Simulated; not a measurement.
CH5FGeO2: nudged elastic band (part 1 of 2)

The run: nudged elastic band of CH5FGeO2. Method and program: UHF/def2-SVP.

The run did not end well. One setting was made poor on purpose. It belongs to a series of runs on one base structure; here: band between the two ends.

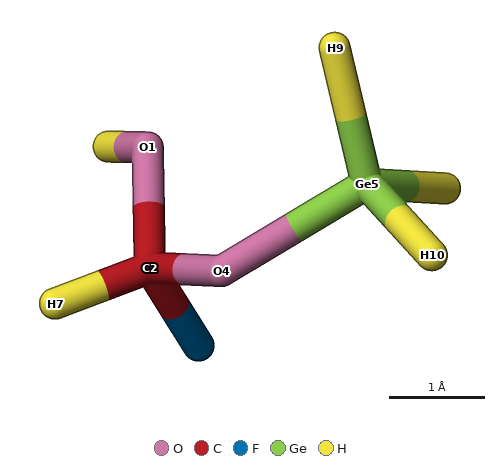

Fig. 1: The starting structure (stick view, seen at a tilt; atoms are numbered from 1 in the order of the input). Sticks mark near contacts.

### Input file
```yaml
crystal:
  periodic: [false, false, false]
  atoms:
    - { symbol: O, position_ang: [0.540134, 0.135887, 1.455664] }
    - { symbol: C, position_ang: [0.771408, -0.813303, 0.502624] }
    - { symbol: F, position_ang: [-0.070454, -1.851356, 0.742276] }
    - { symbol: O, position_ang: [0.549634, -0.303015, -0.706923] }
    - { symbol: Ge, position_ang: [-0.767746, 0.849041, -1.115051] }
    - { symbol: H, position_ang: [0.55374, -0.249096, 2.31976] }
    - { symbol: H, position_ang: [1.780654, -1.220474, 0.558383] }
    - { symbol: H, position_ang: [-2.053455, 0.429673, -0.406562] }
    - { symbol: H, position_ang: [-0.333135, 2.256958, -0.71686] }
    - { symbol: H, position_ang: [-0.887579, 0.714584, -2.63031] }
magnetization:
  spin_polarized: true
basis:
  gaussian: { orbitals: def2-SVP }
hamiltonian:
  xc: hf
neb:
  order_check: false
  images: 5
  f_tol: 0.03
  max_iterations: 60
  initial_path: linear
  final_atoms:
    - { symbol: O, position_ang: [0.82560747, -1.40042082, 2.32958277] }
    - { symbol: C, position_ang: [1.13817076, -0.19647702, 2.03399721] }
    - { symbol: F, position_ang: [2.09730481, -0.28940968, 1.16778158] }
    - { symbol: O, position_ang: [-0.35469959, -0.54989375, -0.67046586] }
    - { symbol: Ge, position_ang: [-0.93451111, 0.86877626, -1.55804292] }
    - { symbol: H, position_ang: [0.10716685, -1.3897052, 2.94761904] }
    - { symbol: H, position_ang: [0.52158969, -0.84642807, -0.8634501] }
    - { symbol: H, position_ang: [-2.30884684, 1.17801555, -0.96879834] }
    - { symbol: H, position_ang: [0.03408413, 2.04132534, -1.36282064] }
    - { symbol: H, position_ang: [-1.04266516, 0.53311639, -3.05240175] }
```

Run as:
```bash
dft run input.yaml --threads 2 --pin off --max-ram 3072MiB --backend cpu --events-out ev --progress --plain --runs-dir out
```

### The program's output
```
Engine: dft, x86_64-unknown-linux-gnu
Functional definition: HF
  exchange = exact_x
  correlation = 0
1204 factors; integrals over basis functions are off by at most 3.6e-4 eV
mean field evaluation 1: about -64346.8286 eV, gradient 3.0e1 eV
mean field evaluation 2: about -64346.9484 eV, gradient 3.0e1 eV
mean field evaluation 4: about -64350.5820 eV, gradient 2.3e0 eV
mean field evaluation 8: about -64350.6241 eV, gradient 2.1e-1 eV
mean field -64350.62433811 eV, -2364.8418260056 hartree, gradient 2.9e-5 eV, S^2 0.000000; 0 other end points of the search recorded, 0 dependent functions left out
the calculation of the forces begins
reference -64350.62433811 eV, -2364.8418260056 hartree; 34, 34 occupied and 79, 79 virtual orbitals, 1204 factors
1207 factors; integrals over basis functions are off by at most 9.5e-4 eV
mean field evaluation 16: about -64348.3422 eV, gradient 2.5e0 eV
mean field evaluation 32: about -64348.3841 eV, gradient 1.6e-1 eV
mean field -64348.39060279 eV, -2364.7597377468 hartree, gradient 1.5e-5 eV, S^2 0.000000; 0 other end points of the search recorded, 0 dependent functions left out
[... from here on the field's lines of each further geometry are left out, up to the last ...]
NEB iter   1: max|band force component| = 8.137e0 eV/Å  barrier→ = 7.2478 eV  barrier← = 5.0141 eV  Δτ_max = 0.2000 Å  (770 SCF iters)
NEB iter   2: max|band force component| = 6.822e0 eV/Å  barrier→ = 5.5459 eV  barrier← = 3.3121 eV  Δτ_max = 0.2000 Å  (299 SCF iters)
NEB iter   3: max|band force component| = 7.713e0 eV/Å  barrier→ = 4.8979 eV  barrier← = 2.6642 eV  Δτ_max = 0.1022 Å  (224 SCF iters)
NEB iter   4: max|band force component| = 1.761e0 eV/Å  barrier→ = 4.6855 eV  barrier← = 2.4517 eV  Δτ_max = 0.2000 Å  (236 SCF iters)
NEB iter   5: max|band force component| = 2.226e0 eV/Å  barrier→ = 4.6347 eV  barrier← = 2.4010 eV  Δτ_max = 0.1018 Å  (243 SCF iters)
NEB iter   6: max|band force component| = 8.244e-1 eV/Å  barrier→ = 4.5248 eV  barrier← = 2.2911 eV  Δτ_max = 0.2000 Å  (212 SCF iters)
NEB iter   7: max|band force component| = 1.664e0 eV/Å  barrier→ = 4.0548 eV  barrier← = 1.8211 eV  Δτ_max = 0.1018 Å  (194 SCF iters)
NEB iter   8: max|band force component| = 1.511e0 eV/Å  barrier→ = 3.7010 eV  barrier← = 1.4672 eV  Δτ_max = 0.0989 Å  (188 SCF iters)
NEB iter   9: max|band force component| = 2.784e0 eV/Å  barrier→ = 3.1086 eV  barrier← = 0.8749 eV  Δτ_max = 0.0498 Å  (191 SCF iters)
NEB iter  10: max|band force component| = 2.143e0 eV/Å  barrier→ = 2.9387 eV  barrier← = 0.7049 eV  Δτ_max = 0.0834 Å  (192 SCF iters)
NEB iter  11: max|band force component| = 1.121e0 eV/Å  barrier→ = 2.9788 eV  barrier← = 0.7451 eV  Δτ_max = 0.1897 Å  (177 SCF iters)
NEB iter  12: max|band force component| = 2.816e0 eV/Å  barrier→ = 2.6362 eV  barrier← = 0.4024 eV  Δτ_max = 0.0960 Å  (182 SCF iters)
NEB iter  13: max|band force component| = 1.668e0 eV/Å  barrier→ = 3.2218 eV  barrier← = 0.9881 eV  Δτ_max = 0.0968 Å  (181 SCF iters)
NEB iter  14: max|band force component| = 1.717e0 eV/Å  barrier→ = 2.8069 eV  barrier← = 0.5731 eV  Δτ_max = 0.0912 Å  (174 SCF iters)
NEB iter  15: max|band force component| = 1.793e0 eV/Å  barrier→ = 2.5416 eV  barrier← = 0.3078 eV  Δτ_max = 0.1558 Å  (177 SCF iters)
NEB iter  16: max|band force component| = 1.479e0 eV/Å  barrier→ = 2.6356 eV  barrier← = 0.4019 eV  Δτ_max = 0.0791 Å  (179 SCF iters)
NEB iter  17: max|band force component| = 1.283e0 eV/Å  barrier→ = 2.5289 eV  barrier← = 0.2952 eV  Δτ_max = 0.0796 Å  (188 SCF iters)
NEB iter  18: max|band force component| = 1.057e0 eV/Å  barrier→ = 2.5181 eV  barrier← = 0.2844 eV  Δτ_max = 0.0792 Å  (176 SCF iters)
NEB iter  19: max|band force component| = 1.038e0 eV/Å  barrier→ = 2.4959 eV  barrier← = 0.2622 eV  Δτ_max = 0.0789 Å  (167 SCF iters)
NEB iter  20: max|band force component| = 1.095e0 eV/Å  barrier→ = 2.4631 eV  barrier← = 0.2294 eV  Δτ_max = 0.0787 Å  (169 SCF iters)
NEB iter  21: max|band force component| = 9.594e-1 eV/Å  barrier→ = 2.4000 eV  barrier← = 0.1663 eV  Δτ_max = 0.0800 Å  (170 SCF iters)
NEB iter  22: max|band force component| = 1.182e0 eV/Å  barrier→ = 2.3902 eV  barrier← = 0.1565 eV  Δτ_max = 0.0397 Å  (176 SCF iters)
NEB iter  23: max|band force component| = 1.028e0 eV/Å  barrier→ = 2.3813 eV  barrier← = 0.1475 eV  Δτ_max = 0.0399 Å  (173 SCF iters)
NEB iter  24: max|band force component| = 6.567e-1 eV/Å  barrier→ = 2.3686 eV  barrier← = 0.1348 eV  Δτ_max = 0.0403 Å  (170 SCF iters)
NEB iter  25: max|band force component| = 4.542e-1 eV/Å  barrier→ = 2.3630 eV  barrier← = 0.1293 eV  CI = image 3  Δτ_max = 0.0399 Å  (175 SCF iters)
NEB iter  26: max|band force component| = 2.455e-1 eV/Å  barrier→ = 2.3713 eV  barrier← = 0.1376 eV  CI = image 3  Δτ_max = 0.0400 Å  (191 SCF iters)
NEB iter  27: max|band force component| = 1.978e-1 eV/Å  barrier→ = 2.3753 eV  barrier← = 0.1416 eV  CI = image 3  Δτ_max = 0.0400 Å  (172 SCF iters)
NEB iter  28: max|band force component| = 2.286e-1 eV/Å  barrier→ = 2.3781 eV  barrier← = 0.1444 eV  CI = image 3  Δτ_max = 0.0200 Å  (197 SCF iters)
NEB iter  29: max|band force component| = 2.183e-1 eV/Å  barrier→ = 2.3801 eV  barrier← = 0.1463 eV  CI = image 3  Δτ_max = 0.0200 Å  (174 SCF iters)
NEB iter  30: max|band force component| = 2.132e-1 eV/Å  barrier→ = 2.3820 eV  barrier← = 0.1483 eV  CI = image 3  Δτ_max = 0.0200 Å  (196 SCF iters)
NEB iter  31: max|band force component| = 2.122e-1 eV/Å  barrier→ = 2.3817 eV  barrier← = 0.1479 eV  CI = image 3  Δτ_max = 0.0400 Å  (176 SCF iters)
NEB iter  32: max|band force component| = 2.099e-1 eV/Å  barrier→ = 2.3799 eV  barrier← = 0.1461 eV  CI = image 3  Δτ_max = 0.0400 Å  (183 SCF iters)
NEB iter  33: max|band force component| = 2.125e-1 eV/Å  barrier→ = 2.3805 eV  barrier← = 0.1468 eV  CI = image 3  Δτ_max = 0.0803 Å  (198 SCF iters)
NEB iter  34: max|band force component| = 2.453e-1 eV/Å  barrier→ = 2.3842 eV  barrier← = 0.1505 eV  CI = image 3  Δτ_max = 0.0401 Å  (201 SCF iters)
NEB iter  35: max|band force component| = 2.546e-1 eV/Å  barrier→ = 2.3854 eV  barrier← = 0.1517 eV  CI = image 3  Δτ_max = 0.0804 Å  (197 SCF iters)
NEB iter  36: max|band force component| = 3.322e-1 eV/Å  barrier→ = 2.4026 eV  barrier← = 0.1688 eV  CI = image 3  Δτ_max = 0.1622 Å  (201 SCF iters)
NEB iter  37: max|band force component| = 7.302e-1 eV/Å  barrier→ = 2.4509 eV  barrier← = 0.2171 eV  CI = image 3  Δτ_max = 0.1630 Å  (197 SCF iters)
NEB iter  38: max|band force component| = 2.137e0 eV/Å  barrier→ = 2.8480 eV  barrier← = 0.6142 eV  CI = image 3  Δτ_max = 0.0810 Å  (199 SCF iters)
NEB iter  39: max|band force component| = 2.228e0 eV/Å  barrier→ = 2.8811 eV  barrier← = 0.6474 eV  CI = image 3  Δτ_max = 0.1602 Å  (181 SCF iters)
NEB iter  40: max|band force component| = 2.131e0 eV/Å  barrier→ = 2.9374 eV  barrier← = 0.7037 eV  CI = image 3  Δτ_max = 0.2000 Å  (183 SCF iters)
NEB iter  41: max|band force component| = 3.718e0 eV/Å  barrier→ = 3.0252 eV  barrier← = 0.7915 eV  CI = image 3  Δτ_max = 0.0993 Å  (195 SCF iters)
NEB iter  42: max|band force component| = 1.728e0 eV/Å  barrier→ = 3.0564 eV  barrier← = 0.8226 eV  CI = image 3  Δτ_max = 0.1990 Å  (183 SCF iters)
NEB iter  43: max|band force component| = 1.715e0 eV/Å  barrier→ = 3.0941 eV  barrier← = 0.8603 eV  CI = image 3  Δτ_max = 0.1992 Å  (186 SCF iters)
NEB iter  44: max|band force component| = 1.915e0 eV/Å  barrier→ = 3.1546 eV  barrier← = 0.9208 eV  CI = image 3  Δτ_max = 0.2000 Å  (178 SCF iters)
NEB iter  45: max|band force component| = 2.141e0 eV/Å  barrier→ = 3.4149 eV  barrier← = 1.1812 eV  CI = image 3  Δτ_max = 0.2000 Å  (211 SCF iters)
NEB iter  46: max|band force component| = 2.194e0 eV/Å  barrier→ = 3.7511 eV  barrier← = 1.5174 eV  CI = image 3  Δτ_max = 0.2000 Å  (208 SCF iters)
NEB iter  47: max|band force component| = 2.004e0 eV/Å  barrier→ = 3.9898 eV  barrier← = 1.7561 eV  CI = image 3  Δτ_max = 0.2000 Å  (211 SCF iters)
NEB iter  48: max|band force component| = 1.865e0 eV/Å  barrier→ = 4.1126 eV  barrier← = 1.8789 eV  CI = image 3  Δτ_max = 0.2000 Å  (222 SCF iters)
NEB iter  49: max|band force component| = 1.489e0 eV/Å  barrier→ = 4.2478 eV  barrier← = 2.0141 eV  CI = image 3  Δτ_max = 0.1980 Å  (225 SCF iters)
NEB iter  50: max|band force component| = 1.285e0 eV/Å  barrier→ = 4.3504 eV  barrier← = 2.1167 eV  CI = image 3  Δτ_max = 0.1985 Å  (217 SCF iters)
NEB iter  51: max|band force component| = 9.058e-1 eV/Å  barrier→ = 4.2693 eV  barrier← = 2.0356 eV  CI = image 3  Δτ_max = 0.2000 Å  (221 SCF iters)
NEB iter  52: max|band force component| = 8.219e-1 eV/Å  barrier→ = 4.1636 eV  barrier← = 1.9298 eV  CI = image 3  Δτ_max = 0.2000 Å  (209 SCF iters)
NEB iter  53: max|band force component| = 5.257e0 eV/Å  barrier→ = 4.0854 eV  barrier← = 1.8516 eV  CI = image 3  Δτ_max = 0.1971 Å  (236 SCF iters)
NEB iter  54: max|band force component| = 2.905e0 eV/Å  barrier→ = 4.0163 eV  barrier← = 1.7826 eV  CI = image 3  Δτ_max = 0.2000 Å  (215 SCF iters)
NEB iter  55: max|band force component| = 2.727e0 eV/Å  barrier→ = 3.9407 eV  barrier← = 1.7070 eV  CI = image 3  Δτ_max = 0.1021 Å  (191 SCF iters)
NEB iter  56: max|band force component| = 6.010e-1 eV/Å  barrier→ = 3.8900 eV  barrier← = 1.6562 eV  CI = image 3  Δτ_max = 0.2000 Å  (185 SCF iters)
NEB iter  57: max|band force component| = 9.749e-1 eV/Å  barrier→ = 3.7720 eV  barrier← = 1.5382 eV  CI = image 3  Δτ_max = 0.1007 Å  (193 SCF iters)
NEB iter  58: max|band force component| = 8.336e-1 eV/Å  barrier→ = 3.6896 eV  barrier← = 1.4559 eV  CI = image 3  Δτ_max = 0.1006 Å  (189 SCF iters)
NEB iter  59: max|band force component| = 1.437e0 eV/Å  barrier→ = 3.6146 eV  barrier← = 1.3809 eV  CI = image 3  Δτ_max = 0.1004 Å  (187 SCF iters)
the calculation of the forces begins
reference -64348.74101577 eV, -2364.7726151862 hartree; 34, 34 occupied and 79, 79 virtual orbitals, 1194 factors
these checks for a lower state are left out or cut short: starts, cluster_reference, orbital_swaps, neighbouring_geometries, increment
1207 factors; integrals over basis functions are off by at most 1.1e-3 eV
mean field -64348.38687463 eV, -2364.7596007396 hartree, gradient 1.9e-5 eV, S^2 0.000000; 0 other end points of the search recorded, 0 dependent functions left out
the calculation of the forces begins
reference -64348.38687463 eV, -2364.7596007396 hartree; 34, 34 occupied and 79, 79 virtual orbitals, 1207 factors
NEB iter  60: max|band force component| = 1.465e0 eV/Å  barrier→ = 3.5080 eV  barrier← = 1.2742 eV  CI = image 3  Δτ_max = 0.2000 Å  (186 SCF iters)
```

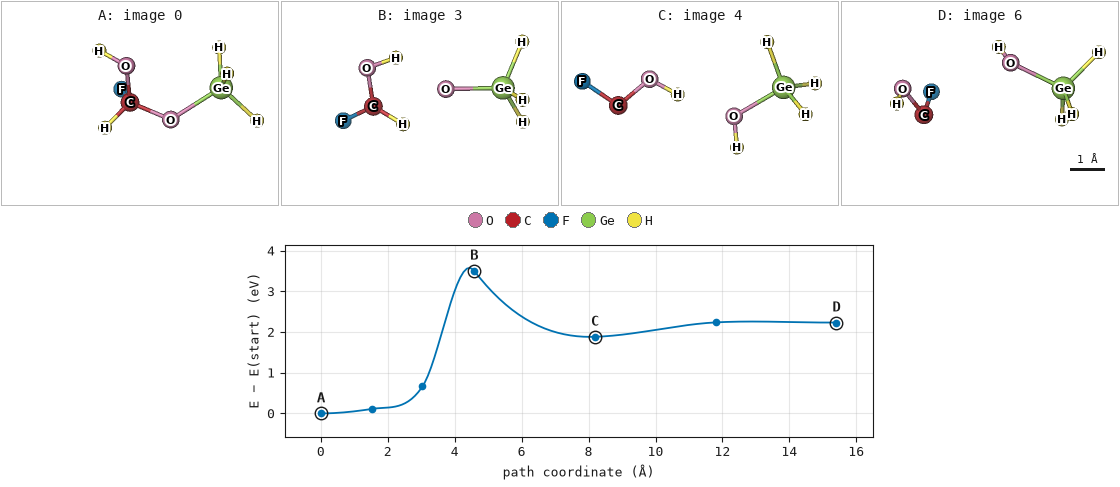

Fig. 2: Images of the last band (counted from 0; ball-and-stick, seen at a tilt) above the energy along the path; the line is a cubic interpolation that uses the forces. The highest image is number 3, 3.508 eV above the start and 1.274 eV above the end (the climbing image); the end lies 2.234 eV above the start. The path is 15.41 Å long. The band had not converged after 60 iterations.

Cost: the run behind this (10 atoms in its input) lasted 11 min of wall time on 2 threads of Intel Xeon Platinum 8488C (Sapphire Rapids), with a peak memory of 0.44 GiB. The host was shared, and the program was a development build.
